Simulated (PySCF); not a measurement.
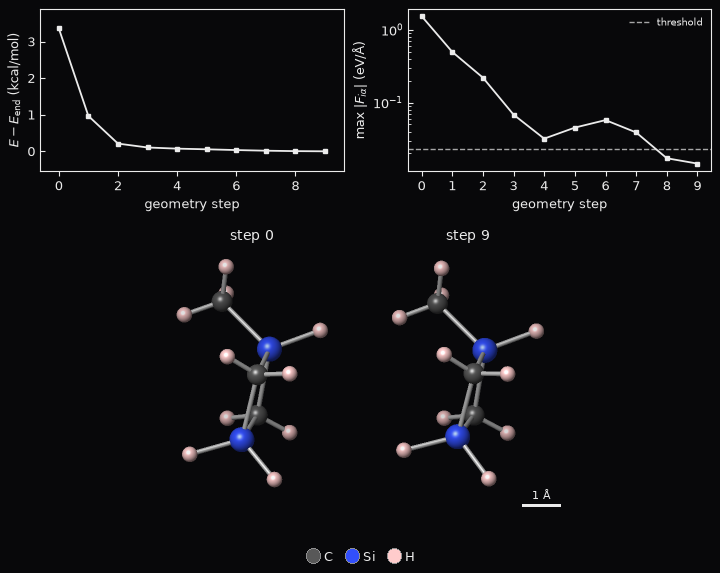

First and last geometry of a relaxation of C3H10Si2, with the history of the run. Style: ball-and-stick. Shown from a free direction.

The start comes from GFN2-xTB.

Theory: PySCF, PBE0-D3(BJ)/def2-SVP geometry optimisation, gas phase. 

> What do the curves and the structures tell?

It converged. Over 9 geometry steps the energy falls by 3.36 kcal/mol. The largest force component goes from 1.5 to 0.015 eV/Å. The largest move after the best rigid fit is that of an H atom, 0.13 Å. By element the largest moves are H 0.13 Å, Si 0.09 Å, C 0.06 Å. Among the contacts that change: H–Si 1.471 → 1.499 Å, C–Si 1.897 → 1.876 Å, C–H 1.086 → 1.101 Å, C–Si 1.918 → 1.904 Å. Among the angles between lasting bonds that change: Si–C–Si 92.2° → 87.9°, C–Si–C 87.7° → 91.8°. The run took of the order of 120 core-seconds on a shared host.
